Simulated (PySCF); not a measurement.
C₂H₇ClOSi: geometry relaxation

- system: C₂H₇ClOSi
- method: PBE0-D3(BJ)/def2-SVP geometry optimisation, gas phase (PySCF 2.14.0)

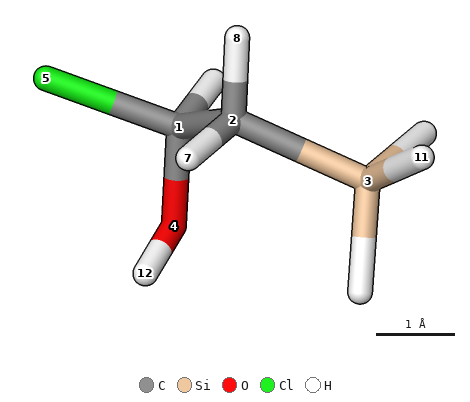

**Figure 1.** The input geometry (stick view, seen at a tilt; atoms are numbered from 1 in the order of the input).

### Input file
```
{"job": {"xc": "PBE0", "basis": "def2-SVP", "d3": "d3bj", "grid": 2, "kind": "geom", "shake": 0.01}, "charge": 0, "multiplicity": 1}
C     -0.072756    -0.349179    -1.173949
C      0.756080     0.136393    -0.028054
Si    -0.185596    -0.126724     1.615708
O     -1.312523     0.234351    -1.208637
Cl     0.768763     0.032038    -2.762612
H     -0.234657    -1.402272    -1.180478
H      1.012280     1.195566    -0.159112
H      1.720692    -0.397045    -0.040941
H     -0.594727    -1.513338     1.728922
H     -1.320090     0.771065     1.702983
H      0.770331     0.194409     2.702702
H     -1.269304     1.197149    -1.179531
```

The first line tells a small driver script what to run in PySCF; the rest is the geometry in Å.

Launch command:
```bash
OMP_NUM_THREADS=1 python <driver script> task.json out
```

### What the program printed
```
step   0  E = -904.53882961  max force = 0.039697
step   1  E = -904.54303428  max force = 0.008127
step   2  E = -904.54323446  max force = 0.001505
step   3  E = -904.54325324  max force = 0.000568
step   4  E = -904.54326062  max force = 0.000216
optimisation converged
```

### Trajectory as extended XYZ (Å, eV, eV/Å), 5 frames, from step=0 to step=4
```
12
Properties=species:S:1:pos:R:3:forces:R:3 step=0 energy=-24613.75526
C    -0.0728   -0.3492   -1.1740   -0.2250   2.0413  -0.6328
C     0.7561    0.1364   -0.0280    0.2621  -0.4948   0.3157
Si   -0.1856   -0.1267    1.6157    1.2093   0.4135  -0.3747
O    -1.3125    0.2344   -1.2086   -0.7732  -0.4092   0.1128
Cl    0.7688    0.0320   -2.7626    0.2497  -0.2029   0.0049
H    -0.2347   -1.4023   -1.1805   -0.0379  -1.2269  -0.0057
H     1.0123    1.1956   -0.1591   -0.0914   0.2121  -0.0390
H     1.7207   -0.3971   -0.0409   -0.0211  -0.0229   0.2337
H    -0.5947   -1.5133    1.7289   -0.3151  -0.7916   0.0446
H    -1.3201    0.7711    1.7030   -0.6765   0.4748   0.0770
H     0.7703    0.1944    2.7027    0.0805   0.0175   0.2576
H    -1.2693    1.1971   -1.1795    0.3386  -0.0110   0.0058
12
Properties=species:S:1:pos:R:3:forces:R:3 step=1 energy=-24613.86968
C    -0.1387   -0.3430   -1.2292    0.1027  -0.4179   0.0795
C     0.6967    0.1667   -0.0746    0.0514   0.1631   0.0868
Si   -0.1295   -0.0457    1.6227   -0.1269  -0.0441  -0.1172
O    -1.4142    0.1458   -1.2714   -0.0209   0.1165  -0.0090
Cl    0.7636   -0.0120   -2.7890   -0.0349   0.0517  -0.0429
H    -0.2248   -1.4418   -1.2057    0.0109   0.1217   0.0033
H     0.9212    1.2373   -0.2356    0.0100  -0.0313   0.0209
H     1.6687   -0.3492   -0.0668    0.0222  -0.0034  -0.0268
H    -0.6141   -1.4514    1.7556   -0.0017  -0.0285   0.0364
H    -1.2918    0.8790    1.7583   -0.0149   0.0336   0.0262
H     0.8422    0.2474    2.7188    0.0453   0.0039  -0.0550
H    -1.3728    1.1104   -1.2479   -0.0433   0.0346  -0.0023
12
Properties=species:S:1:pos:R:3:forces:R:3 step=2 energy=-24613.87512
C    -0.1324   -0.3511   -1.2244    0.0548  -0.0015   0.0105
C     0.7020    0.1678   -0.0732    0.0521   0.0106   0.0025
Si   -0.1411   -0.0483    1.6122   -0.0650  -0.0181  -0.0191
O    -1.4068    0.1475   -1.2592   -0.0774   0.0042   0.0020
Cl    0.7507   -0.0066   -2.7938   -0.0045  -0.0006  -0.0095
H    -0.2186   -1.4465   -1.2005   -0.0083   0.0235  -0.0030
H     0.9250    1.2380   -0.2320   -0.0118  -0.0100  -0.0030
H     1.6759   -0.3460   -0.0640    0.0046   0.0027   0.0116
H    -0.6230   -1.4553    1.7579    0.0026   0.0062   0.0063
H    -1.3009    0.8818    1.7537    0.0130   0.0036   0.0068
H     0.8436    0.2494    2.6945    0.0201   0.0001  -0.0004
H    -1.3681    1.1128   -1.2362    0.0198  -0.0207  -0.0047
12
Properties=species:S:1:pos:R:3:forces:R:3 step=3 energy=-24613.87564
C    -0.1299   -0.3509   -1.2237    0.0292   0.0054  -0.0098
C     0.7047    0.1686   -0.0725    0.0092  -0.0108  -0.0195
Si   -0.1450   -0.0488    1.6097   -0.0139  -0.0007   0.0062
O    -1.4076    0.1430   -1.2559   -0.0207   0.0015   0.0128
Cl    0.7465   -0.0037   -2.7967   -0.0058  -0.0003   0.0113
H    -0.2151   -1.4454   -1.2002    0.0059  -0.0108  -0.0029
H     0.9263    1.2389   -0.2305   -0.0085   0.0047  -0.0022
H     1.6792   -0.3443   -0.0609   -0.0053   0.0018   0.0077
H    -0.6300   -1.4543    1.7575   -0.0002   0.0055  -0.0027
H    -1.2997    0.8867    1.7546    0.0084   0.0025   0.0011
H     0.8454    0.2457    2.6888    0.0020  -0.0042   0.0034
H    -1.3685    1.1080   -1.2350   -0.0004   0.0054  -0.0055
12
Properties=species:S:1:pos:R:3:forces:R:3 step=4 energy=-24613.87584
C    -0.1279   -0.3516   -1.2237    0.0052   0.0072  -0.0111
C     0.7061    0.1689   -0.0728   -0.0055  -0.0083  -0.0086
Si   -0.1467   -0.0480    1.6086    0.0107   0.0056   0.0069
O    -1.4082    0.1383   -1.2527    0.0048  -0.0055   0.0094
Cl    0.7440    0.0005   -2.7974   -0.0053   0.0009   0.0103
H    -0.2095   -1.4465   -1.2013    0.0031  -0.0089  -0.0027
H     0.9261    1.2395   -0.2304   -0.0046   0.0038  -0.0025
H     1.6807   -0.3435   -0.0593   -0.0010   0.0020   0.0050
H    -0.6369   -1.4514    1.7553   -0.0037   0.0007  -0.0039
H    -1.2961    0.8931    1.7553    0.0025   0.0039   0.0000
H     0.8462    0.2407    2.6875   -0.0044  -0.0054   0.0017
H    -1.3715    1.1036   -1.2340   -0.0017   0.0041  -0.0045
```

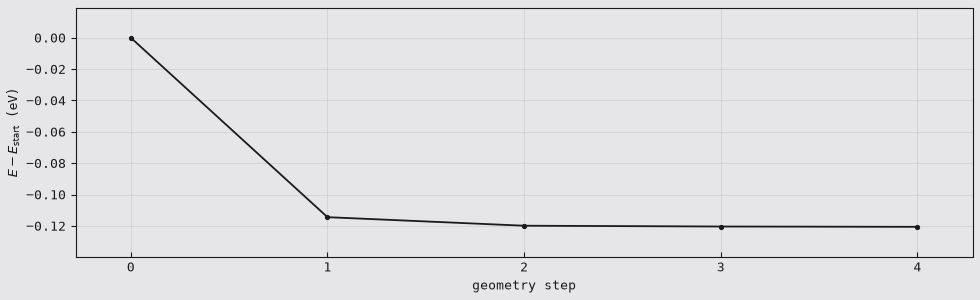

**Figure 2.** Progress of the relaxation, step by step (steps are counted from 0).

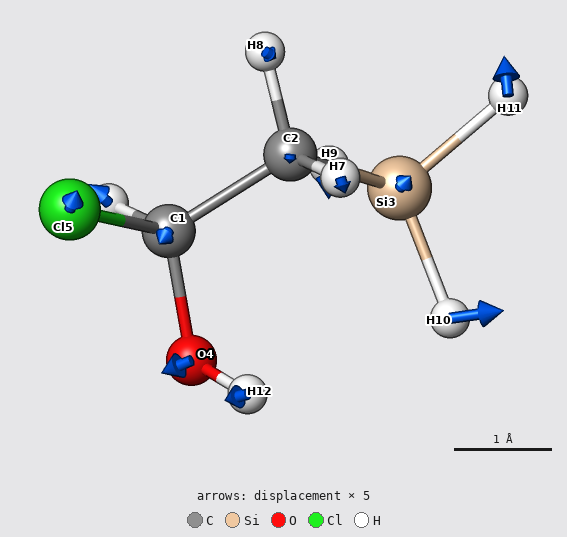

**Figure 3.** The starting structure with the displacements as blue arrows, magnified 5 times (ball-and-stick view, seen at a tilt). The two geometries are laid on each other by the best rigid fit. Over 4 geometry steps the energy falls by 0.121 eV. Largest force component: 2 eV/Å at the start, 0.011 eV/Å at the end. The atom that moves furthest after the best rigid fit is H10 (0.12 Å). Largest moves by element: H 0.12 Å, O 0.08 Å, Cl 0.06 Å, C 0.04 Å, Si 0.04 Å. Distances before and after: Si3–H10 1.449 → 1.493 Å, C1–H6 1.065 → 1.098 Å, C1–C2 1.495 → 1.514 Å, C2–Si3 1.913 → 1.898 Å. Among the angles that change: C1–O4–H12 112.6° → 108.7°, O4–C1–Cl5 107.7° → 110.9°, C1–C2–Si3 109.9° → 112.8°. (Atoms are counted from 1 in the order of the input.)

### Key numbers

| quantity | value |
| --- | --- |
| outcome | converged |
| total energy | −904.543261 hartree |
| dipole moment | 1.74 D |
| point group | C1 |
| hardware | 1 CPU thread, shared host |
| wall time | 27 s |
| peak memory | 0.62 GiB |

Hardware: one thread of Arm Neoverse V2. The machine was shared with other jobs.
